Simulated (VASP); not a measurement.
# Band structure of OH-terminated C(111)

OH-terminated C(111) as a slab 12 Å thick, a = 2.527 Å in the plane. The bands below were calculated in VASP with the PBE functional (a plane-wave cutoff of 440 eV and 12 × 12 × 1 k-points). Dots are the computed points. Zero is the top of the valence band.

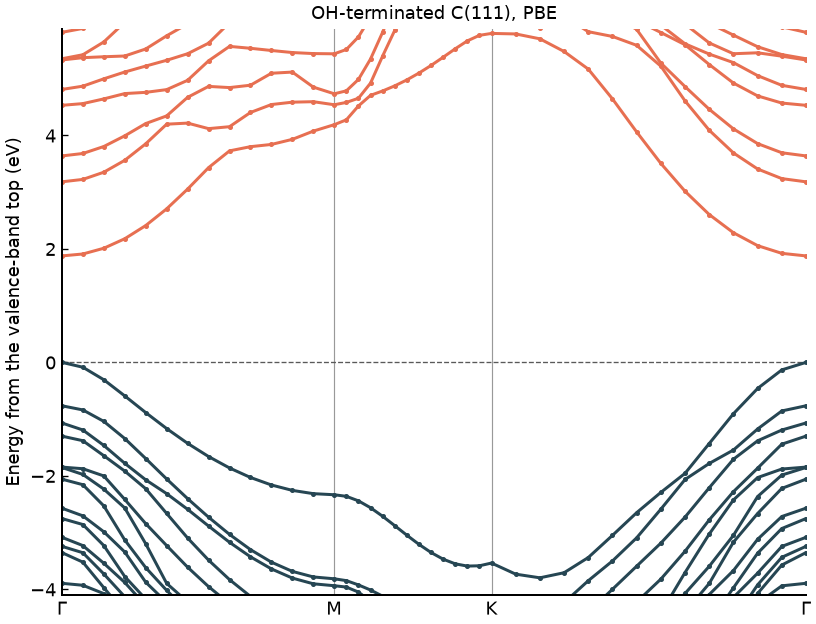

Both band edges lie at Γ on this path. The gap is 1.88 eV and direct on this path, to within 0.01 eV. Its gap isn't that of the bulk: the slab is thin and has surfaces.

| point | highest filled (eV) | lowest empty (eV) | difference (eV) |
| --- | --- | --- | --- |
| Γ | 0.00 | 1.88 | 1.88 |
| M | −2.33 | 4.19 | 6.52 |
| K | −3.54 | 5.80 | 9.34 |

Run time: 44 s on 4 MPI ranks of Intel Xeon 6975P-C (Granite Rapids), shared host (VASP, SCF and bands, PBE, H2C10O, 13 atoms, k-mesh 12×12×1, cutoff 440 eV).
